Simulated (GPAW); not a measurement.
Two runs on CsI (honeycomb monolayer).

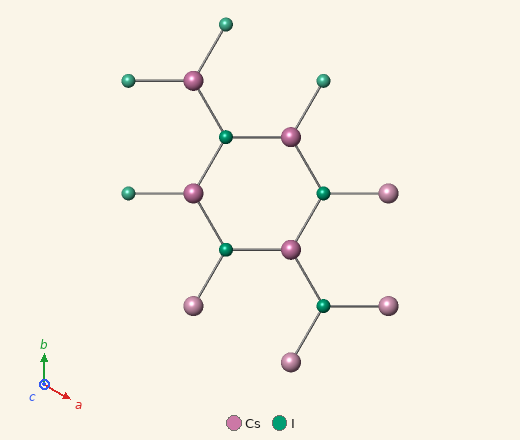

The structure (caesium pink, iodine teal). 2×2×1 cells are drawn. Some periodic images of atoms are drawn too.

The cell holds 2 atoms: 1 Cs and 1 I. Cell: a = 6.186 Å, b = 6.186 Å, c = 11.400 Å, α = 90.0°, β = 90.0°, γ = 120.0°. Vacuum lies along c.

```xyz
2
Lattice="6.1857 0.0000 0.0000 -3.0928 5.3570 0.0000 0.0000 0.0000 11.4000" Properties=species:S:1:pos:R:3
Cs    0.0000    3.5713    5.6866
I     3.0928    1.7857    5.7132
```

The structure was relaxed with LDA. The runs that relaxed it are not among those shown. Spin-orbit coupling is left out unless a run names it.

The first (GPAW, one-shot HSE06 on LDA, PAW, 3×3×1 mesh, static) moved the gap on the mesh from 3.90 eV to 4.79 eV.

**Question.** What gap does the second give (GPAW, G0W0 on LDA, PAW, 3×3×1 mesh, 185 bands, screening to 36 eV, full frequency, Hilbert transform)?

6.69 eV, that is +1.90 eV from the first. The hybrid holds a fixed share of exchange, while G0W0 computes the screening of this system.

These stock PAW sets were not made for GW; the filled d or f shell of I lies in the frozen core, which bears on start and correction.

In the G0W0 run levels were corrected at 2 k points alone, so a gap called «on the mesh» is the least over those, and an edge elsewhere would be missed.

Measured cost of this study's runs, whether or not they are used above (GPAW, CsI, 2 atoms, cutoff 450 eV), all on 4 MPI ranks of Arm Neoverse V1, shared host:

| run | level | k-mesh | bands | screening cutoff | frequencies | wall time |
| --- | --- | --- | --- | --- | --- | --- |
| SCF | LDA | 6×6×1 | – | – | – | 10 s |
| states at fixed density | LDA | 3×3×1 | 408 | – | – | 3.1 min |
| G0W0 | LDA | 3×3×1 | 185 | 36 eV | full frequency | 24 s |
| hybrid levels | HSE06 on LDA | 3×3×1 | – | – | – | 3 s |

Each time is that of one step. Some steps read the files of earlier runs, which need not all be listed here.

[Paths, hosts, dates, memory and timing lines, banners, echoed tables and standing remarks are left out of the program output.]

[Logs are printed without paths, hosts, clocks, repeated set-up lines and the standing remarks that a program may print on its own settings, such as how far it seeks lower states.]

[Runs of the session that timed out or met a known fault of the program may be left out.]

[Hosts, paths, dates, database ids (printed as entryN), source tags and the programs' standing remarks are cut or masked in the printed files.]
